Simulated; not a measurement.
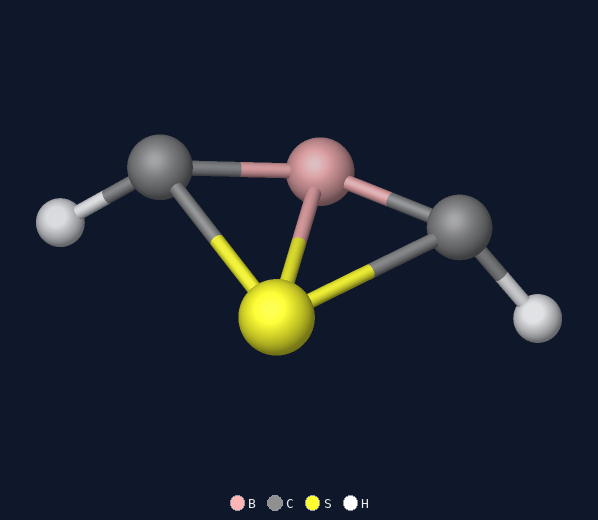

The species has charge −1 and is a spin singlet. Computed geometry: PBE0-D4/def2-TZVPD optimisation. No frequency run is at hand to confirm it as a minimum. Level of theory: RHF-CCSD(T), frozen core/def2-TZVPPD.

Q: Estimate the T1 diagnostic.

A: 0.020.

Timing: the CCSD(T)/def2-TZVPPD run behind this (6 atoms in its input) took 21 s of wall time on 2 threads of Intel Xeon Platinum 8559C. The host was shared, and the program was a development build.
